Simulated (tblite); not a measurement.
**Run report: C6H11BSi, geometry relaxation (part 1 of 4)**

System: C6H11BSi, SMILES CB(C)C1=C[SiH2]C=C1.
Method: GFN2-xTB geometry optimisation, gas phase (tblite 0.8.0).

It belongs to a series of runs on one base structure; here: H on C replaced by BMe2.

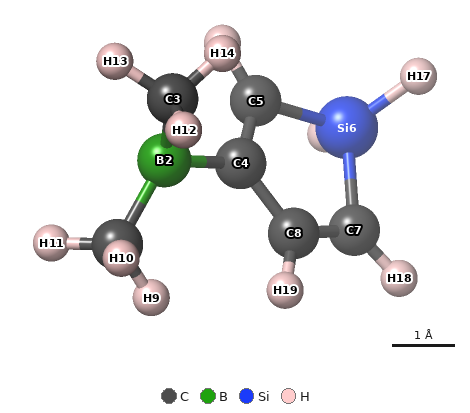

Fig. 1: The structure as given in the input (ball-and-stick view, seen at a tilt; atoms are numbered from 1 in the order of the input). Bond lengths as drawn: B–C 1.56 to 1.60 Å, C–C 1.30 to 1.43 Å, C–H 1.08 to 1.14 Å, C–Si 1.85 Å and H–Si 1.45 to 1.46 Å.

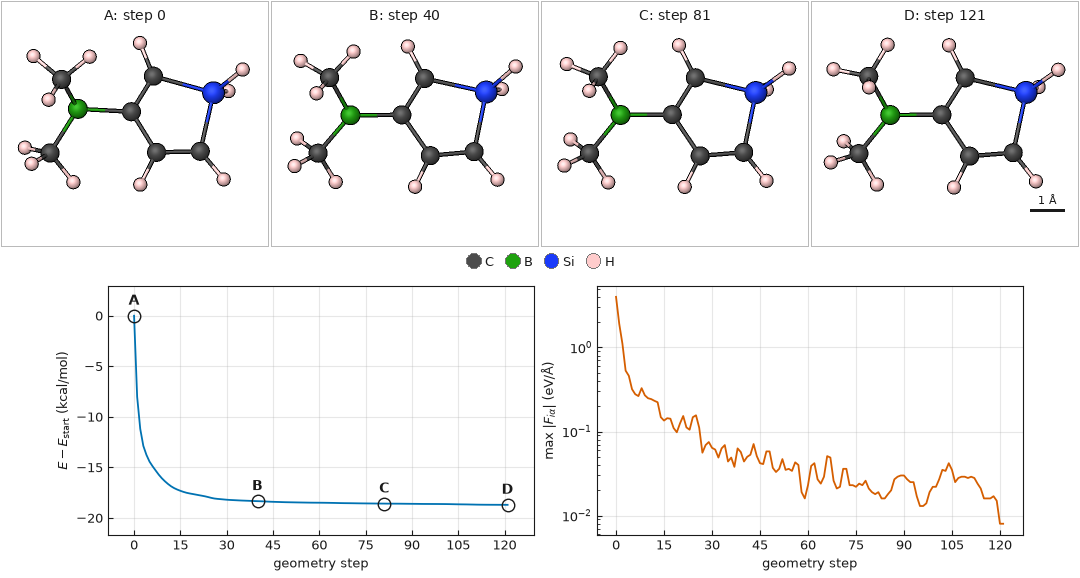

Fig. 2: Frames of the relaxation (ball-and-stick view, seen at a tilt) above the curves, on which the letters mark them (steps are counted from 0).

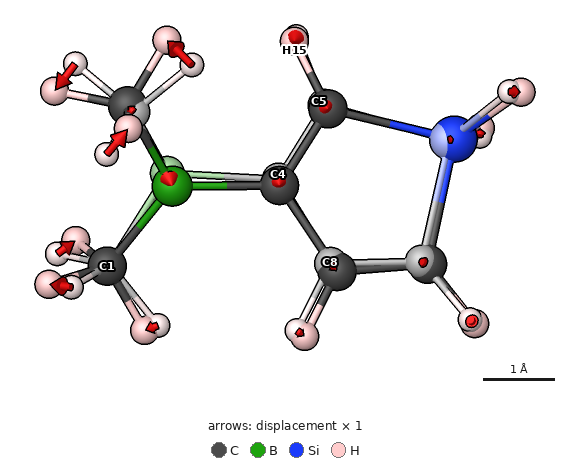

Fig. 3: Start (faint) and end (solid) with the displacements as red arrows, at true length (ball-and-stick view, seen at a tilt). The two geometries are laid on each other by the best rigid fit. H14 moves most after the best rigid fit: 0.64 Å. Largest moves by element: H 0.64 Å, B 0.34 Å, C 0.21 Å, Si 0.08 Å. Among the contacts that change: C4–C5 1.297 → 1.352 Å, C1–H10 1.140 → 1.088 Å, C4–C8 1.426 → 1.472 Å, B2–C4 1.601 → 1.557 Å. Among the angles that change: B2–C1–H10 106.6° → 113.0°, C4–C5–H15 127.6° → 121.4°, B2–C3–H12 113.8° → 108.7°. After 121 geometry steps the energy has fallen by 18.7 kcal/mol. The largest force component goes from 4 to 0.008 eV/Å. (Atoms are counted from 1 in the order of the input.)

These pictures come from the run below.

**Input file**
```
{"job": {"kind": "relax", "xc": "GFN2-xTB", "basis": "xTB"}, "charge": 0, "multiplicity": 1}
C     -1.820300    -1.505700     0.528500
B     -1.291500    -0.211000    -0.208100
C     -2.154200     1.092600    -0.136000
C      0.296300    -0.009300    -0.213900
C      0.873700     0.519200    -1.247900
Si     2.682900     0.577400    -0.882400
C      2.409400    -0.192700     0.781700
C      1.120200    -0.393500     0.885100
H     -0.986500    -2.029700     1.078000
H     -2.523000    -1.147700     1.351400
H     -2.363700    -2.208100    -0.143600
H     -2.646800     1.256000     0.858400
H     -2.970100     1.064000    -0.906000
H     -1.524900     1.970600    -0.407900
H      0.408400     0.871100    -2.151300
H      3.424400    -0.287400    -1.773200
H      3.193100     1.940100    -0.764600
H      3.158500    -0.437800     1.527000
H      0.704300    -0.858800     1.817300
```

The first line tells a small driver script what to run in tblite; the rest is the geometry in Å.

Run as:
```bash
OMP_NUM_THREADS=1 python <driver script> task.json out
```

**The program's output**
```
step      E/eV     max force
  0    -579.73669    4.222
  1    -580.08455    2.131
  2    -580.22181    1.192
  3    -580.29484    0.628
  4    -580.33318    0.609
  5    -580.36206    0.479
  6    -580.38226    0.310
  7    -580.40051    0.324
  8    -580.41832    0.360
  9    -580.43368    0.319
 10    -580.44675    0.270
 11    -580.45825    0.292
 12    -580.46820    0.324
 13    -580.47605    0.262
 14    -580.48222    0.182
 15    -580.48744    0.159
 16    -580.49209    0.156
 17    -580.49592    0.151
 18    -580.49879    0.128
 19    -580.50122    0.117
 20    -580.50369    0.138
 21    -580.50619    0.161
 22    -580.50861    0.127
 23    -580.51119    0.111
 24    -580.51434    0.151
 25    -580.51778    0.158
 26    -580.52046    0.114
 27    -580.52208    0.074
 28    -580.52325    0.081
 29    -580.52449    0.091
 30    -580.52570    0.076
 31    -580.52662    0.076
 32    -580.52730    0.054
 33    -580.52797    0.069
 34    -580.52867    0.074
 35    -580.52929    0.054
 36    -580.52978    0.052
 37    -580.53028    0.048
 38    -580.53086    0.069
 39    -580.53143    0.059
 40    -580.53189    0.045
 41    -580.53231    0.055
 42    -580.53282    0.068
 43    -580.53351    0.084
 44    -580.53419    0.059
 45    -580.53468    0.043
 46    -580.53507    0.047
 47    -580.53548    0.063
 48    -580.53594    0.064
 49    -580.53632    0.037
 50    -580.53659    0.036
 51    -580.53682    0.038
 52    -580.53707    0.050
 53    -580.53734    0.039
 54    -580.53758    0.036
 55    -580.53779    0.035
 56    -580.53802    0.045
 57    -580.53824    0.043
 58    -580.53838    0.022
 59    -580.53846    0.020
 60    -580.53855    0.026
 61    -580.53868    0.041
 62    -580.53885    0.043
 63    -580.53906    0.033
 64    -580.53928    0.033
 65    -580.53953    0.039
 66    -580.53985    0.062
 67    -580.54018    0.058
 68    -580.54040    0.032
 69    -580.54054    0.026
 70    -580.54068    0.027
 71    -580.54085    0.041
 72    -580.54107    0.044
 73    -580.54128    0.029
 74    -580.54143    0.032
 75    -580.54155    0.029
 76    -580.54170    0.029
 77    -580.54185    0.027
 78    -580.54199    0.027
 79    -580.54210    0.025
 80    -580.54221    0.025
 81    -580.54233    0.022
 82    -580.54247    0.022
 83    -580.54256    0.017
 84    -580.54262    0.018
 85    -580.54267    0.019
 86    -580.54275    0.025
 87    -580.54288    0.031
 88    -580.54305    0.032
 89    -580.54319    0.033
 90    -580.54330    0.032
 91    -580.54341    0.027
 92    -580.54357    0.033
 93    -580.54374    0.032
 94    -580.54385    0.020
 95    -580.54391    0.015
 96    -580.54395    0.018
 97    -580.54400    0.018
 98    -580.54406    0.031
 99    -580.54415    0.037
100    -580.54425    0.031
101    -580.54438    0.030
102    -580.54458    0.036
103    -580.54485    0.047
104    -580.54515    0.061
105    -580.54540    0.048
106    -580.54559    0.028
107    -580.54575    0.036
108    -580.54593    0.035
109    -580.54624    0.032
110    -580.54649    0.037
111    -580.54679    0.035
112    -580.54698    0.038
113    -580.54710    0.030
114    -580.54722    0.028
115    -580.54730    0.027
116    -580.54738    0.023
117    -580.54741    0.021
118    -580.54749    0.020
119    -580.54755    0.017
120    -580.54759    0.010
121    -580.54762    0.009
```

**Trajectory as extended XYZ (Å, eV, eV/Å), 43 of the 122 frames kept, from step=0 to step=121**
```
19
Properties=species:S:1:pos:R:3:forces:R:3 step=0 energy=-579.73669
C    -1.8203   -1.5057    0.5285   -0.4180  -0.2780   0.9060
B    -1.2915   -0.2110   -0.2081    1.0220  -0.0910   1.9730
C    -2.1542    1.0926   -0.1360   -0.6380   0.8840  -0.9580
C     0.2963   -0.0093   -0.2139   -4.0000  -1.0950   0.7940
C     0.8737    0.5192   -1.2479    1.8010   1.3430  -2.3130
Si    2.6829    0.5774   -0.8824    1.2090   0.5880  -0.5300
C     2.4094   -0.1927    0.7817    1.8220   0.1910   0.0410
C     1.1202   -0.3935    0.8851   -0.9270  -1.2660   2.3950
H    -0.9865   -2.0297    1.0780   -0.9770   0.1780  -0.8790
H    -2.5230   -1.1477    1.3514    0.5520  -0.7250  -1.1160
H    -2.3637   -2.2081   -0.1436    0.4090   0.3600   0.7680
H    -2.6468    1.2560    0.8584    0.5450  -0.1290  -1.0180
H    -2.9701    1.0640   -0.9060    0.4460   0.0770   0.7370
H    -1.5249    1.9706   -0.4079   -0.6380  -0.3560   0.4240
H     0.4084    0.8711   -2.1513   -0.3170  -0.1030   0.0790
H     3.4244   -0.2874   -1.7732    0.3010  -0.1530  -0.2260
H     3.1931    1.9401   -0.7646    0.1060   0.0760  -0.0590
H     3.1585   -0.4378    1.5270   -0.3360   0.0140  -0.0580
H     0.7043   -0.8588    1.8173    0.0370   0.4860  -0.9600
19
Properties=species:S:1:pos:R:3:forces:R:3 step=3 energy=-580.29484
C    -1.8317   -1.5110    0.5519    0.0190   0.1410  -0.0620
B    -1.2853   -0.2046   -0.1185    0.1400   0.3070   0.5300
C    -2.1651    1.1074   -0.1635    0.1380  -0.1600  -0.0860
C     0.2455   -0.0212   -0.2255   -0.0850  -0.2540   0.4860
C     0.8959    0.5316   -1.2576    0.2390   0.2690  -0.4540
Si    2.7283    0.5936   -0.8976    0.0660  -0.0510  -0.0450
C     2.4246   -0.1895    0.7778    0.1450   0.0230  -0.0480
C     1.1175   -0.4125    0.9126   -0.1430  -0.0410  -0.1570
H    -1.0228   -2.0334    1.0453   -0.0080  -0.3870  -0.0570
H    -2.5153   -1.1790    1.3178   -0.4470  -0.2640   0.2290
H    -2.3486   -2.1952   -0.1115   -0.0450  -0.0550   0.0410
H    -2.6249    1.2534    0.8145   -0.0060   0.1000  -0.1150
H    -2.9663    1.0671   -0.8880   -0.2320  -0.0200  -0.1180
H    -1.5486    1.9681   -0.3933   -0.0940   0.2380  -0.0020
H     0.3921    0.8699   -2.1572    0.0140  -0.1220   0.2330
H     3.4443   -0.2968   -1.7878    0.3040  -0.0810  -0.1970
H     3.2040    1.9538   -0.7679    0.2310   0.2830  -0.0660
H     3.1537   -0.4396    1.5337   -0.1260   0.0120   0.0130
H     0.6930   -0.8529    1.8073   -0.1090   0.0630  -0.1240
19
Properties=species:S:1:pos:R:3:forces:R:3 step=6 energy=-580.38226
C    -1.8379   -1.5036    0.5650   -0.1030  -0.1320   0.2410
B    -1.2725   -0.1758   -0.0419    0.0440  -0.0880  -0.2780
C    -2.1611    1.1064   -0.1815   -0.1340   0.2390   0.0890
C     0.2538   -0.0256   -0.2163    0.1120   0.2200  -0.0780
C     0.9067    0.5379   -1.2592    0.0480  -0.1360   0.1930
Si    2.7539    0.5962   -0.9097   -0.0150   0.0170  -0.0690
C     2.4285   -0.1883    0.7704    0.1700   0.0030  -0.0510
C     1.1210   -0.4188    0.9014    0.0730  -0.0330   0.1210
H    -1.0388   -2.0751    1.0286   -0.0630  -0.1480   0.0850
H    -2.5576   -1.2221    1.3293   -0.1310  -0.2390   0.1480
H    -2.3486   -2.1931   -0.1009   -0.0310   0.1580  -0.1920
H    -2.6211    1.2647    0.7900   -0.1740   0.1300   0.1230
H    -2.9843    1.0634   -0.8926    0.0940  -0.1230  -0.0280
H    -1.5679    1.9914   -0.3917   -0.0590   0.0890  -0.1670
H     0.3832    0.8609   -2.1442   -0.0230   0.0060   0.0240
H     3.4830   -0.3046   -1.8108    0.1010   0.1520   0.0450
H     3.2316    1.9815   -0.7777    0.0750  -0.1600  -0.0990
H     3.1412   -0.4395    1.5397   -0.0230   0.0130   0.0100
H     0.6770   -0.8466    1.7946    0.0400   0.0310  -0.1150
19
Properties=species:S:1:pos:R:3:forces:R:3 step=9 energy=-580.43368
C    -1.8525   -1.5119    0.5964    0.0040   0.0350  -0.1120
B    -1.2661   -0.1680   -0.0296   -0.2700  -0.0620   0.1590
C    -2.1709    1.1281   -0.1771    0.0330  -0.1220   0.0910
C     0.2664   -0.0093   -0.2053   -0.1070  -0.0650  -0.0510
C     0.9210    0.5329   -1.2538   -0.0880  -0.0050   0.0100
Si    2.7679    0.5974   -0.9238    0.0640  -0.0350   0.0560
C     2.4460   -0.1889    0.7601    0.0110  -0.0130   0.0280
C     1.1393   -0.4193    0.9002   -0.0260   0.1320  -0.0700
H    -1.0582   -2.1222    1.0337   -0.2120   0.0760   0.0540
H    -2.6022   -1.2823    1.3601    0.1790  -0.1290  -0.0710
H    -2.3531   -2.1675   -0.1221    0.0560   0.2500  -0.0470
H    -2.6449    1.2924    0.7923   -0.0610   0.1180  -0.0740
H    -2.9834    1.0437   -0.9008    0.1240  -0.0670   0.0620
H    -1.5890    2.0191   -0.4150   -0.1250  -0.0760  -0.0540
H     0.3794    0.8545   -2.1272    0.0250   0.0500  -0.0710
H     3.5222   -0.2869   -1.8190    0.0600   0.1160   0.0300
H     3.2604    1.9767   -0.7988    0.0430  -0.1230  -0.0810
H     3.1349   -0.4382    1.5459    0.1830  -0.0150   0.0200
H     0.6729   -0.8412    1.7765    0.1060  -0.0650   0.1220
19
Properties=species:S:1:pos:R:3:forces:R:3 step=12 energy=-580.46820
C    -1.8638   -1.5128    0.6088    0.0090   0.0610  -0.0500
B    -1.2837   -0.1664    0.0000    0.2320   0.1460   0.1720
C    -2.1772    1.1319   -0.1630   -0.0320  -0.0590  -0.0030
C     0.2591   -0.0064   -0.2025   -0.0190  -0.0980   0.0720
C     0.9209    0.5291   -1.2497   -0.0670   0.0330  -0.0570
Si    2.7802    0.5919   -0.9262   -0.1610  -0.0720   0.0550
C     2.4601   -0.1911    0.7584   -0.0700   0.0030   0.0810
C     1.1487   -0.4071    0.8983   -0.0730  -0.0670   0.0900
H    -1.0973   -2.1492    1.0445    0.0610   0.0060  -0.0250
H    -2.6159   -1.3430    1.3759   -0.0500   0.1000   0.0010
H    -2.3522   -2.1172   -0.1511   -0.0480   0.0200  -0.1630
H    -2.6733    1.3307    0.7862   -0.0590   0.0720  -0.0180
H    -2.9683    1.0170   -0.8998   -0.0790  -0.1130  -0.0140
H    -1.6201    2.0272   -0.4394    0.0290  -0.1190   0.0390
H     0.3811    0.8565   -2.1244    0.0680   0.0230  -0.0500
H     3.5615   -0.2584   -1.8222    0.0500   0.0010  -0.0310
H     3.2894    1.9583   -0.8261    0.0460   0.0410  -0.0330
H     3.1527   -0.4384    1.5493    0.0330   0.0100  -0.1220
H     0.6880   -0.8432    1.7755    0.1330   0.0130   0.0560
19
Properties=species:S:1:pos:R:3:forces:R:3 step=14 energy=-580.48222
C    -1.8675   -1.5088    0.6082   -0.0260  -0.0420   0.0520
B    -1.2799   -0.1570    0.0279    0.1030   0.0330   0.0290
C    -2.1817    1.1271   -0.1567   -0.0870   0.0580  -0.0060
C     0.2553   -0.0120   -0.1993    0.1000   0.0740   0.0600
C     0.9138    0.5284   -1.2488    0.0220  -0.0420   0.0430
Si    2.7753    0.5848   -0.9228   -0.0360   0.0370  -0.0740
C     2.4594   -0.1917    0.7635   -0.0200   0.0380  -0.0380
C     1.1476   -0.4051    0.9024    0.0600  -0.1150   0.0840
H    -1.1116   -2.1566    1.0462    0.0970  -0.0160  -0.1000
H    -2.6207   -1.3597    1.3788   -0.1050   0.1440  -0.0390
H    -2.3535   -2.0919   -0.1734    0.0040   0.0480  -0.0750
H    -2.6887    1.3517    0.7802   -0.0670   0.0200   0.0180
H    -2.9662    0.9972   -0.8987   -0.0680  -0.1480  -0.0040
H    -1.6316    2.0198   -0.4461    0.0920  -0.0430   0.0100
H     0.3864    0.8602   -2.1294    0.0160  -0.0020  -0.0070
H     3.5801   -0.2460   -1.8249   -0.0340   0.0090   0.0290
H     3.3037    1.9519   -0.8399   -0.0250  -0.0400  -0.0110
H     3.1653   -0.4383    1.5422   -0.0270   0.0020  -0.0800
H     0.7044   -0.8448    1.7830    0.0020  -0.0140   0.1110
19
Properties=species:S:1:pos:R:3:forces:R:3 step=17 energy=-580.49592
C    -1.8713   -1.5066    0.6090    0.0180   0.0450  -0.0180
B    -1.2708   -0.1464    0.0534   -0.1420  -0.0370  -0.0350
C    -2.1928    1.1254   -0.1507    0.0260  -0.0210   0.0180
C     0.2604   -0.0096   -0.1862   -0.0260   0.0620   0.0640
C     0.9100    0.5239   -1.2457    0.0230  -0.0370   0.0570
Si    2.7671    0.5826   -0.9277    0.0800   0.0270  -0.0380
C     2.4584   -0.1878    0.7629    0.0700  -0.0090  -0.0620
C     1.1521   -0.4151    0.9147    0.0500   0.0380  -0.0170
H    -1.1125   -2.1622    1.0350   -0.0430  -0.0100  -0.0820
H    -2.6339   -1.3526    1.3732   -0.0020   0.0330  -0.0940
H    -2.3529   -2.0637   -0.1992    0.0510   0.0750   0.0710
H    -2.7099    1.3710    0.7770   -0.0250  -0.0130  -0.0300
H    -2.9712    0.9623   -0.8968    0.0390  -0.0640   0.0520
H    -1.6301    2.0066   -0.4506   -0.0280   0.0090  -0.0340
H     0.3935    0.8623   -2.1321   -0.0370  -0.0460   0.1030
H     3.5888   -0.2356   -1.8228   -0.0380  -0.0430   0.0050
H     3.3106    1.9420   -0.8519   -0.0410   0.0150   0.0060
H     3.1751   -0.4382    1.5262    0.0410  -0.0110   0.0110
H     0.7196   -0.8489    1.8048   -0.0170  -0.0130   0.0230
```

Time and hardware: the GFN2-xTB geometry optimisation behind this (19 atoms in its input) took 1.6 s of wall time on one thread of Arm Neoverse N1, with a peak memory of 0.18 GiB. The host was shared with other jobs.
